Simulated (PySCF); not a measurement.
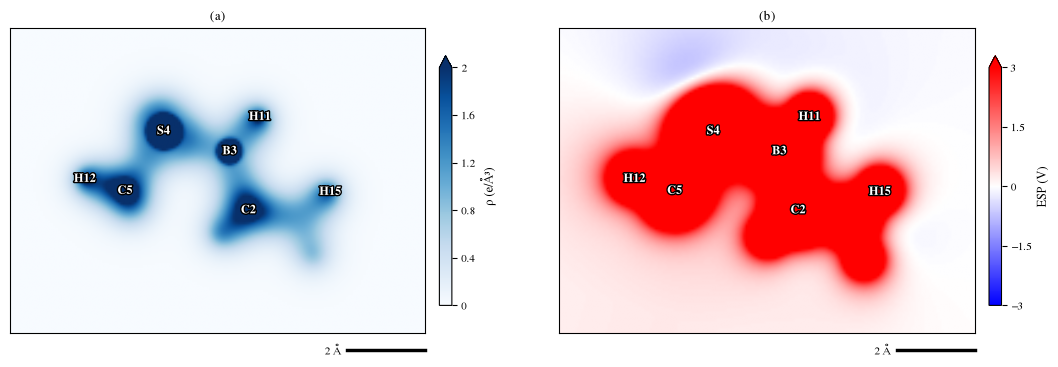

Figure. C₄H₁₂B₂S. (a) electron density; (b) electrostatic potential on the plane of atoms S4, C5 and H12.

Geometry: GFN2-xTB.

Method: PBE0/pcSseg-1, SCF density, gas phase, non-relativistic (PySCF).

Input file:

```
{"job": {"kind": "nmr", "xc": "PBE0", "basis": "pcSseg-1"}, "charge": 0, "multiplicity": 1}
B     -0.136071    -1.963888    -0.449834
C     -0.315076    -0.435340    -0.151992
B      0.521942    -0.263572     1.191171
S      2.236017     0.124337     1.268270
C      2.791223     0.309499    -0.465117
C     -1.773163     0.024492     0.018250
C     -1.866243     1.525454     0.272646
H      0.828016    -2.356302    -0.987079
H     -0.949272    -2.729795    -0.104805
H      0.139422     0.164256    -0.947705
H      0.019835    -0.412435     2.237579
H      3.859483     0.494201    -0.433825
H      2.584598    -0.602124    -1.014145
H      2.283249     1.155526    -0.917379
H     -2.230522    -0.513193     0.849620
H     -2.337725    -0.218362    -0.885853
H     -1.321636     1.791486     1.176821
H     -1.439983     2.083855    -0.559605
H     -2.903898     1.831154     0.389937
```

Command:

```sh
OMP_NUM_THREADS=1 python probes_run.py task.json out
```

Interpret the plot.

Answer. The section cuts through C, B, S and H sites.
C–B (1.59 Å): ρ at the midpoint is about 1.3 e/Å³.
B–S (1.76 Å): the density is about 1.3 e/Å³ at the midpoint.
C–S (1.83 Å): the density is about 1.2 e/Å³ at the midpoint.
C–H (1.08 Å): ρ at the midpoint is about 2 e/Å³.
B–H (1.17 Å): the density is about 1.3 e/Å³ at the midpoint.
Outside the dense part of the molecule the potential is most negative (−0.7 V) near S4.

Run time: the PBE0/pcSseg-1 NMR shielding run behind this (19 atoms in its input) took 36 s of wall time on one thread of Arm Neoverse V2, with a peak memory of 0.84 GiB. The host was shared with other jobs.
